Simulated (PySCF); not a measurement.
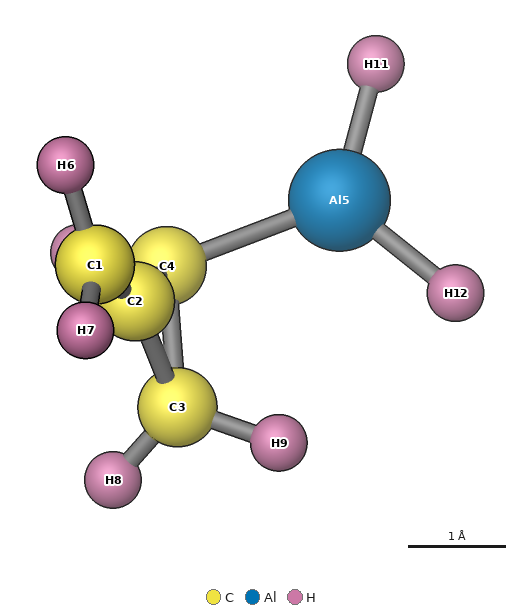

Fig. 1: The starting structure (ball-and-stick view, seen at a tilt; atoms are numbered from 1 in the order of the input). Sticks mark near contacts. Bond lengths as drawn: Al–C 1.94 Å, Al–H 1.53 to 1.57 Å, C–C 1.28 to 1.58 Å and C–H 1.05 to 1.12 Å.

# Geometry relaxation of C4H7Al

The run: geometry relaxation of C4H7Al. Method and program: PBE0-D3(BJ)/def2-SVP geometry optimisation, gas phase (PySCF 2.14.0).

It belongs to a series of runs on one base structure; here: constitutional isomer.

Log:
```
step   0  E = -398.47999571  max force = 0.062541
step   1  E = -398.48919611  max force = 0.007297
step   2  E = -398.49023062  max force = 0.004151
step   3  E = -398.49073769  max force = 0.004287
step   4  E = -398.49093988  max force = 0.002753
step   5  E = -398.49106516  max force = 0.001692
step   6  E = -398.49110762  max force = 0.001317
step   7  E = -398.49112918  max force = 0.000777
step   8  E = -398.49113700  max force = 0.000854
step   9  E = -398.49113912  max force = 0.000659
step  10  E = -398.49114016  max force = 0.000280
optimisation converged
```

Trajectory as extended XYZ (Å, eV, eV/Å), 9 of the 11 frames kept, from step=0 to step=10:
```
12
Properties=species:S:1:pos:R:3:forces:R:3 step=0 energy=-10843.19298
C    -1.4338    1.4335   -0.1851   -1.6338   3.2160  -0.5116
C    -0.8004    0.3261   -0.1077    2.0242  -2.9392   0.0898
C    -0.6298   -0.9352    0.5813    1.9000   1.2461   0.8047
C     0.2428   -0.5784   -0.6818   -0.9688   0.0155   0.7910
Al    2.0729   -0.2660   -0.1099   -0.4427  -0.0180   0.0369
H    -1.2671    2.1757   -0.9784    0.1908  -0.1691   0.0493
H    -2.2067    1.7189    0.5276   -0.1753  -0.1412   0.1953
H    -1.3680   -1.6816    0.5349   -1.2584  -1.2221  -0.2448
H    -0.0791   -0.9087    1.5601   -0.4667  -0.1019  -0.6482
H    -0.1207   -1.0771   -1.5851    0.3040  -0.0465  -0.2516
H     3.2412    0.2077   -0.9820    0.6017   0.2121  -0.6689
H     2.3884   -0.4433    1.4171   -0.0750  -0.0517   0.3581
12
Properties=species:S:1:pos:R:3:forces:R:3 step=1 energy=-10843.44334
C    -1.4342    1.4691   -0.1790    0.2057  -0.2561   0.0345
C    -0.7944    0.3086   -0.0717   -0.0610   0.2663  -0.1253
C    -0.6763   -0.9671    0.6010   -0.0246  -0.3125  -0.0170
C     0.2528   -0.5910   -0.5978   -0.3752  -0.1516   0.2852
Al    2.1069   -0.2269   -0.1229    0.0762   0.1528   0.0094
H    -1.1644    2.1934   -0.9478    0.0431   0.0911  -0.0823
H    -2.2508    1.7265    0.4975   -0.0724  -0.0120   0.0426
H    -1.4513   -1.7420    0.4656    0.1624   0.2497  -0.1180
H    -0.2246   -0.9928    1.5984    0.0737  -0.0076   0.0709
H    -0.0217   -1.0834   -1.5398    0.0987   0.0421  -0.0982
H     3.2510    0.2389   -1.1396   -0.1352  -0.0894  -0.0040
H     2.4462   -0.3620    1.4278    0.0087   0.0272   0.0022
12
Properties=species:S:1:pos:R:3:forces:R:3 step=2 energy=-10843.47149
C    -1.3912    1.4683   -0.1717    0.0347   0.0098   0.0345
C    -0.7826    0.2955   -0.0584   -0.0720   0.0356  -0.0908
C    -0.7068   -0.9978    0.5964    0.1148  -0.0618   0.1002
C     0.2543   -0.6191   -0.5643   -0.1605  -0.2134   0.1809
Al    2.0962   -0.1953   -0.0989   -0.0105   0.0649  -0.0605
H    -1.0768    2.2053   -0.9167   -0.0097  -0.0195  -0.0084
H    -2.2339    1.7258    0.4758    0.0095   0.0167   0.0112
H    -1.4846   -1.7491    0.4108    0.0012   0.0893  -0.0791
H    -0.2833   -1.0509    1.6084   -0.0117  -0.0119  -0.0229
H     0.0053   -1.0993   -1.5211    0.0977   0.0865  -0.0628
H     3.1484    0.2399   -1.2114    0.0150  -0.0280   0.0172
H     2.4942   -0.2518    1.4427   -0.0086   0.0318  -0.0195
12
Properties=species:S:1:pos:R:3:forces:R:3 step=4 energy=-10843.49079
C    -1.3233    1.4602   -0.1472   -0.0240   0.0727   0.0652
C    -0.7665    0.2619   -0.0425   -0.0466  -0.1008  -0.0047
C    -0.7448   -1.0514    0.5891    0.0934   0.1416   0.0277
C     0.2488   -0.6841   -0.5299    0.0727  -0.0774  -0.1105
Al    2.0657   -0.1406   -0.0992   -0.0355  -0.0021   0.0194
H    -0.9770    2.1925   -0.8833    0.0067  -0.0290   0.0043
H    -2.1567    1.7489    0.4997   -0.0008   0.0035  -0.0065
H    -1.5461   -1.7517    0.3374   -0.0692  -0.0364  -0.0028
H    -0.3593   -1.1532    1.6112   -0.0274  -0.0086  -0.0005
H     0.0441   -1.1244   -1.5164    0.0025   0.0149   0.0133
H     3.0819    0.2347   -1.2616    0.0336   0.0049  -0.0083
H     2.4726   -0.0213    1.4344   -0.0053   0.0167   0.0033
12
Properties=species:S:1:pos:R:3:forces:R:3 step=5 energy=-10843.49420
C    -1.3014    1.4558   -0.1303    0.0546   0.0020  -0.0021
C    -0.7600    0.2477   -0.0449   -0.0381  -0.0668   0.0171
C    -0.7433   -1.0664    0.5816   -0.0415   0.0451  -0.0331
C     0.2434   -0.7089   -0.5447    0.0870   0.0354  -0.0685
Al    2.0443   -0.1250   -0.1020    0.0044   0.0207   0.0055
H    -0.9484    2.1779   -0.8722   -0.0185   0.0301  -0.0010
H    -2.1214    1.7588    0.5268    0.0046  -0.0123   0.0003
H    -1.5626   -1.7498    0.3312    0.0077  -0.0132   0.0275
H    -0.3557   -1.1769    1.6012   -0.0091  -0.0192   0.0170
H     0.0456   -1.1395   -1.5362   -0.0400  -0.0165   0.0322
H     3.0828    0.2352   -1.2528    0.0028  -0.0043   0.0048
H     2.4160    0.0627    1.4340   -0.0140  -0.0009   0.0004
12
Properties=species:S:1:pos:R:3:forces:R:3 step=6 energy=-10843.49535
C    -1.2876    1.4537   -0.1263    0.0073  -0.0062   0.0347
C    -0.7546    0.2407   -0.0507   -0.0071  -0.0006  -0.0564
C    -0.7392   -1.0715    0.5764   -0.0585  -0.0037  -0.0235
C     0.2413   -0.7205   -0.5591    0.0677   0.0438  -0.0068
Al    2.0326   -0.1166   -0.1054    0.0230   0.0210   0.0036
H    -0.9497    2.1854   -0.8660    0.0189  -0.0156  -0.0117
H    -2.0975    1.7528    0.5444   -0.0114   0.0002   0.0121
H    -1.5661   -1.7506    0.3352    0.0351   0.0034   0.0154
H    -0.3469   -1.1839    1.5942    0.0004  -0.0123   0.0087
H     0.0398   -1.1547   -1.5475   -0.0451  -0.0165   0.0182
H     3.0950    0.2370   -1.2377   -0.0164  -0.0077   0.0027
H     2.3723    0.0996    1.4340   -0.0138  -0.0058   0.0030
12
Properties=species:S:1:pos:R:3:forces:R:3 step=8 energy=-10843.49615
C    -1.2825    1.4515   -0.1222    0.0178   0.0076   0.0115
C    -0.7533    0.2367   -0.0548   -0.0439  -0.0155  -0.0268
C    -0.7364   -1.0759    0.5704    0.0125   0.0021   0.0199
C     0.2432   -0.7209   -0.5670    0.0195  -0.0073   0.0149
Al    2.0275   -0.1043   -0.1042    0.0032  -0.0015  -0.0010
H    -0.9404    2.1810   -0.8625   -0.0027   0.0024   0.0025
H    -2.0895    1.7518    0.5520    0.0004   0.0000  -0.0024
H    -1.5579   -1.7605    0.3310    0.0008  -0.0007  -0.0122
H    -0.3430   -1.1908    1.5881    0.0006   0.0052  -0.0028
H     0.0321   -1.1624   -1.5499   -0.0052   0.0061  -0.0042
H     3.0961    0.2492   -1.2288   -0.0008   0.0023  -0.0008
H     2.3435    0.1160    1.4394   -0.0021  -0.0007   0.0015
12
Properties=species:S:1:pos:R:3:forces:R:3 step=9 energy=-10843.49621
C    -1.2819    1.4501   -0.1213    0.0148   0.0073   0.0091
C    -0.7540    0.2345   -0.0562   -0.0339  -0.0114  -0.0191
C    -0.7359   -1.0782    0.5684    0.0182   0.0031   0.0160
C     0.2449   -0.7212   -0.5677    0.0040  -0.0081   0.0115
Al    2.0269   -0.1003   -0.1027   -0.0037  -0.0037  -0.0019
H    -0.9384    2.1808   -0.8597   -0.0037   0.0022   0.0030
H    -2.0894    1.7497    0.5527    0.0003  -0.0001  -0.0029
H    -1.5549   -1.7646    0.3265   -0.0043  -0.0033  -0.0095
H    -0.3438   -1.1928    1.5866   -0.0011   0.0050  -0.0030
H     0.0329   -1.1625   -1.5505    0.0043   0.0052  -0.0042
H     3.0956    0.2549   -1.2264    0.0030   0.0038   0.0003
H     2.3372    0.1210    1.4418    0.0021   0.0001   0.0007
12
Properties=species:S:1:pos:R:3:forces:R:3 step=10 energy=-10843.49624
C    -1.2821    1.4473   -0.1196    0.0059   0.0036   0.0055
C    -0.7560    0.2307   -0.0585   -0.0108  -0.0043  -0.0099
C    -0.7355   -1.0825    0.5647    0.0144   0.0049   0.0023
C     0.2480   -0.7215   -0.5679   -0.0136   0.0003   0.0034
Al    2.0266   -0.0936   -0.0999   -0.0091  -0.0050   0.0001
H    -0.9361    2.1808   -0.8541   -0.0024   0.0007   0.0017
H    -2.0918    1.7448    0.5526    0.0003  -0.0007  -0.0014
H    -1.5503   -1.7721    0.3177   -0.0049  -0.0040  -0.0007
H    -0.3469   -1.1954    1.5843   -0.0024  -0.0008  -0.0006
H     0.0373   -1.1614   -1.5516    0.0121  -0.0001  -0.0022
H     3.0955    0.2664   -1.2219    0.0043   0.0043   0.0021
H     2.3306    0.1280    1.4458    0.0062   0.0009  -0.0003
```

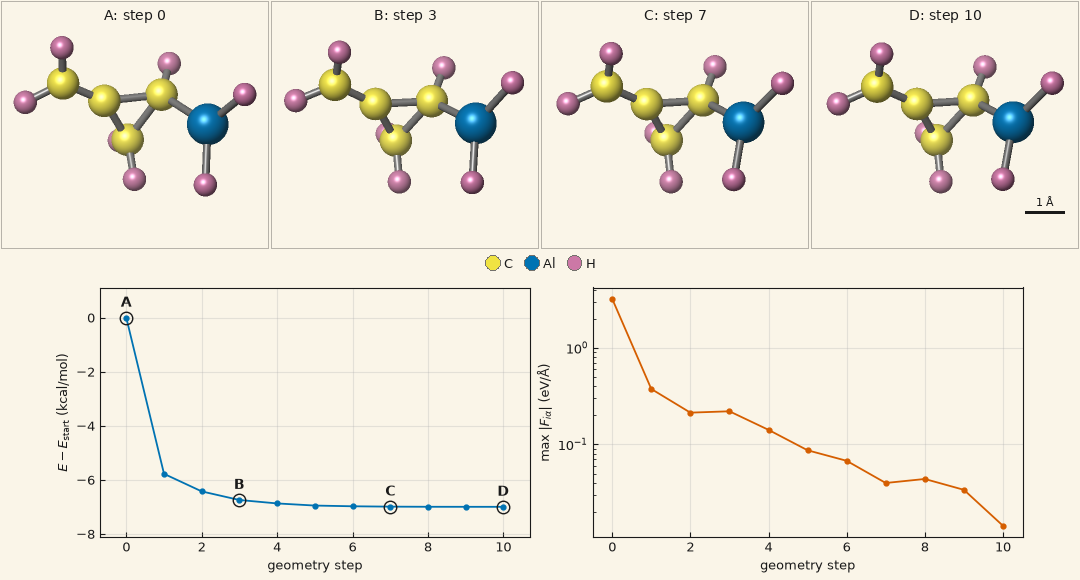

Fig. 2: Frames of the relaxation (ball-and-stick view, seen at a tilt) above the curves, on which the letters mark them (steps are counted from 0).

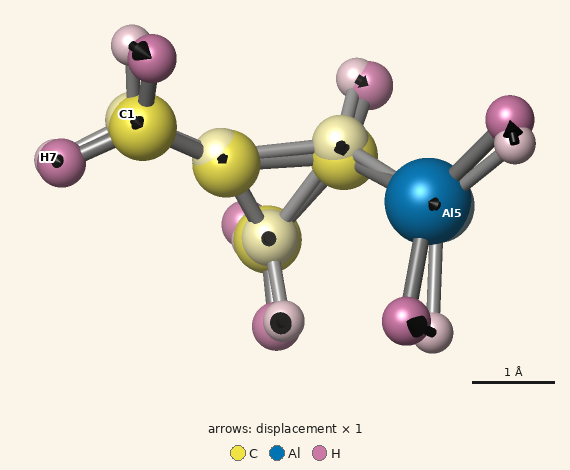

Fig. 3: Start (faint) and end (solid) with the displacements as black arrows, at true length (ball-and-stick view, seen at a tilt). The two geometries are laid on each other by the best rigid fit. Over 10 geometry steps the energy falls by 6.99 kcal/mol. The largest force component goes from 3.2 to 0.014 eV/Å. The largest move after the best rigid fit is that of H12, 0.56 Å. Largest moves by element: H 0.56 Å, C 0.19 Å, Al 0.16 Å. Distances before and after: Al5–H11 1.533 → 1.591 Å, C1–C2 1.278 → 1.327 Å, C3–H8 1.051 → 1.096 Å, C3–C4 1.576 → 1.543 Å. Among the angles that change: C3–C4–Al5 108.8° → 118.8°, Al5–C4–H10 129.0° → 121.4°, C2–C4–Al5 116.5° → 109.4°. (Atoms are counted from 1 in the order of the input.)

This output came from the following input.

The input:
```
{"job": {"xc": "PBE0", "basis": "def2-SVP", "d3": "d3bj", "grid": 1, "shake": 0.01, "kind": "geom"}, "charge": 0, "multiplicity": 1}
C     -1.433820     1.433540    -0.185140
C     -0.800380     0.326120    -0.107750
C     -0.629750    -0.935230     0.581280
C      0.242760    -0.578370    -0.681770
Al     2.072860    -0.265980    -0.109860
H     -1.267100     2.175720    -0.978370
H     -2.206710     1.718950     0.527580
H     -1.368010    -1.681580     0.534890
H     -0.079060    -0.908740     1.560060
H     -0.120690    -1.077120    -1.585060
H      3.241150     0.207720    -0.982000
H      2.388440    -0.443290     1.417100
```

The first line tells a small driver script what to run in PySCF; the rest is the geometry in Å.

Command:
```bash
OMP_NUM_THREADS=1 python <driver script> task.json out
```

Summary:

- outcome: converged
- total energy: −398.491140 hartree
- dipole moment: 0.80 D
- point group: C1
- hardware: 1 CPU thread, shared host
- wall time: 46 s
- peak memory: 0.46 GiB

Hardware used: one thread of Arm Neoverse V1. The machine was shared with other jobs.
